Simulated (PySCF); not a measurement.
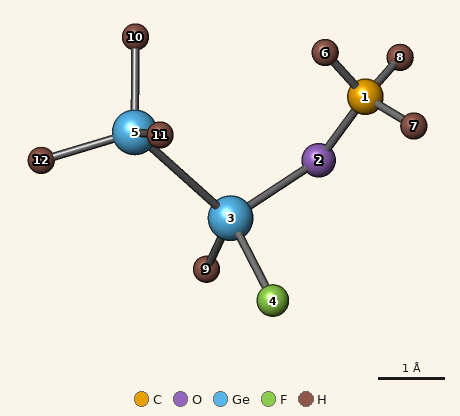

This is the input geometry for a relaxation of CH$_{7}$FGe$_{2}$O. Style: ball-and-stick. Shown at a tilt.

The start comes from GFN2-xTB. Its atoms were then displaced at random by about 0.01 Å.

All numbers below come from PBE0-D3(BJ)/def2-SVP geometry optimisation, gas phase in PySCF.

```xyz
12

C    -1.9137    0.1865    0.4711
O    -1.2195   -0.9855    0.2414
Ge    0.3429   -1.1188   -0.5122
F     0.1029   -0.9682   -2.2659
Ge    1.8723    0.6596    0.0785
H    -1.2837    1.0293    0.8030
H    -2.4342    0.5283   -0.4444
H    -2.6600    0.0129    1.2359
H     0.5596   -2.6010   -0.3493
H     1.5775    1.2045    1.4689
H     1.7916    1.8160   -0.8577
H     3.3040    0.2081    0.1218
```

Where does the relaxation end?

The energy falls by 3.78 kcal/mol in 12 geometry steps. The largest moves after the best rigid fit, 0.53 Å, are those of H11 and H12. By element the largest moves are H 0.53 Å, F 0.17 Å, O 0.16 Å, C 0.11 Å, Ge 0.11 Å. Among the contacts that change: Ge5–H11 1.490 → 1.537 Å, Ge5–H12 1.502 → 1.537 Å, O2–Ge3 1.740 → 1.768 Å, Ge3–H9 1.507 → 1.534 Å. Bond angles that change, for instance: Ge5–Ge3–H9 127.3° → 120.0°, O2–Ge3–H9 99.1° → 105.0°, C1–O2–Ge3 126.0° → 121.0°. Among other motions, groups turn about C1–O2 by about 25°.

Step by step:

```tsv
step	E − E(0), kcal/mol
0	0.00
1	-2.89
2	-3.51
3	-3.55
4	-3.59
5	-3.61
6	-3.63
7	-3.66
8	-3.68
9	-3.72
10	-3.75
11	-3.77
12	-3.78
```

Final geometry:

```xyz
12

C    -1.9058    0.2493    0.3760
O    -1.2196   -0.9740    0.4019
Ge    0.3353   -1.1633   -0.4173
F     0.0095   -1.0214   -2.1315
Ge    1.8634    0.6453    0.1101
H    -1.3507    1.0554    0.8946
H    -2.1216    0.5888   -0.6528
H    -2.8660    0.1191    0.8982
H     0.7473   -2.6170   -0.1549
H     1.9057    0.8511    1.6338
H     1.3690    1.9324   -0.5684
H     3.2732    0.3062   -0.3989
```

After the run, drawn alike:

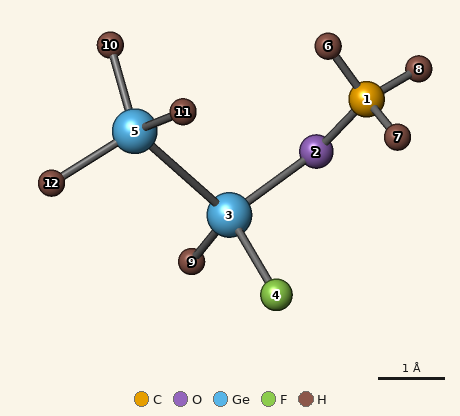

Timing: the PBE0-D3(BJ)/def2-SVP geometry optimisation behind this (12 atoms in its input) took 2.5 min of wall time on one thread of Arm Neoverse V1, with a peak memory of 0.55 GiB. The host was shared, so the time is rough.
